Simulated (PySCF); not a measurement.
C5H8OSi (SMILES C=C1C=CCO[SiH2]1)

Input

```
{"job": {"kind": "nmr", "xc": "PBE0", "basis": "pcSseg-1"}, "charge": 0, "multiplicity": 1}
C      2.382046     0.437524    -0.066276
C      1.077639     0.160168    -0.036449
C      0.101982     1.237532     0.005152
C     -1.220018     1.081065     0.063092
C     -1.978002    -0.207242     0.123971
O     -1.223526    -1.357512     0.362577
Si     0.331281    -1.571760    -0.057761
H      3.122282    -0.342912    -0.105093
H      2.754684     1.451771    -0.048664
H      0.503575     2.245224    -0.021858
H     -1.865219     1.950044     0.069586
H     -2.531781    -0.334898    -0.820308
H     -2.722163    -0.143500     0.929793
H      0.815275    -2.460377     0.988892
H      0.447531    -2.137138    -1.408564
```

Launched as:

```sh
OMP_NUM_THREADS=1 python probes_run.py task.json out
```

Geometry: GFN2-xTB.

Method: PySCF 2.14.0, PBE0/pcSseg-1, SCF density, gas phase, non-relativistic.

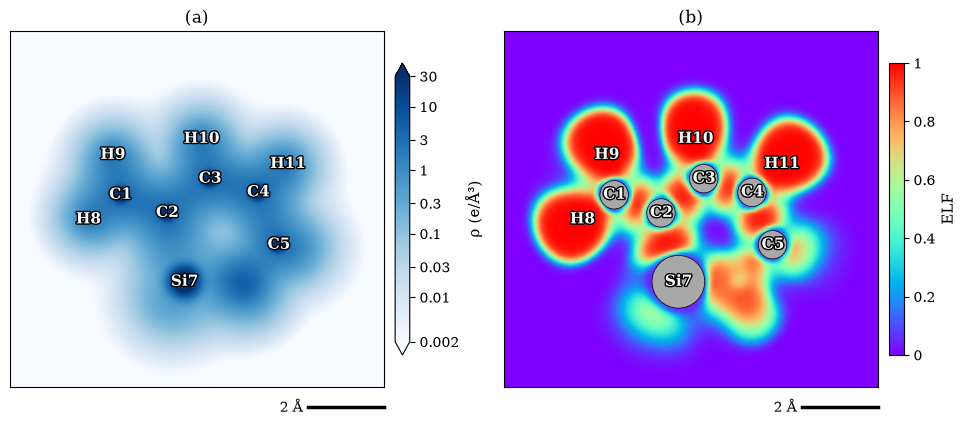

Figure 1. (a) total electron density; (b) ELF on the plane of atoms C2, C1 and H9. Grey discs cover the atomic cores in the ELF map.

Q: Interpret the plot.

A:
- The section cuts through C, Si and H sites.
- C–C (1.33 Å): the density is about 2.3 e/Å³ at the midpoint; the ELF peaks at about 0.95 between the atoms (a multiple bond).
- C–Si (1.89 Å): the density is about 0.95 e/Å³ at the midpoint; the ELF peaks at about 1 between the atoms, as expected for a shared electron pair.
- C–H (1.08 Å): ρ is about 2 e/Å³ halfway; the ELF climbs to about 1 towards the hydrogen, as it does in any bond to H (a covalent bond by its length).
- C–C (1.45 Å): the density is about 1.8 e/Å³ at the midpoint; the ELF peaks at about 0.95 between the atoms: localised, covalent bonding.
- C–C (1.50 Å): ρ is about 1.8 e/Å³ halfway; the ELF peaks at about 0.95 between the atoms (a shared electron pair).
- The ELF also peaks beside O6, away from the bonds: lone-pair regions.

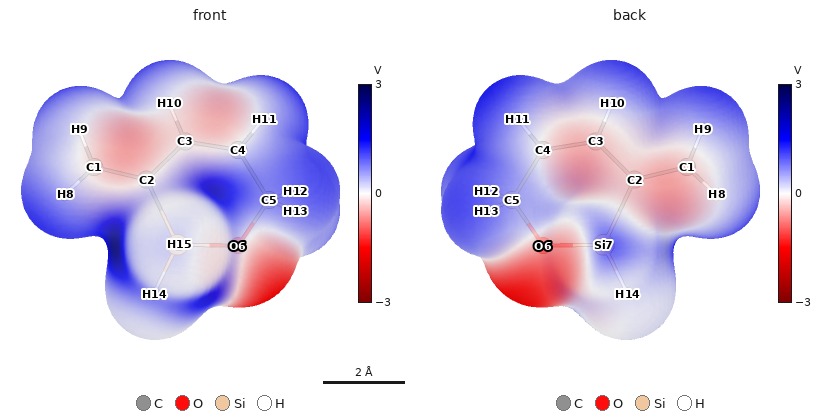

Figure 2. The molecular electrostatic potential painted on the density surface at 0.004 e/bohr³, seen from the front and from behind; the colour scale runs from red (negative) to blue (positive).

Q: Describe the electrostatic potential map.

A: The most negative region (about −1.6 V) lies over O6, the most positive (about +2.3 V) over Si7. O6 is a likely acceptor of a hydrogen bond.

Timing: the PBE0/pcSseg-1 NMR shielding run behind this (15 atoms in its input) took 26 s on one thread of Arm Neoverse V1, with a peak memory of 0.74 GiB. The host was shared, so the time is rough.
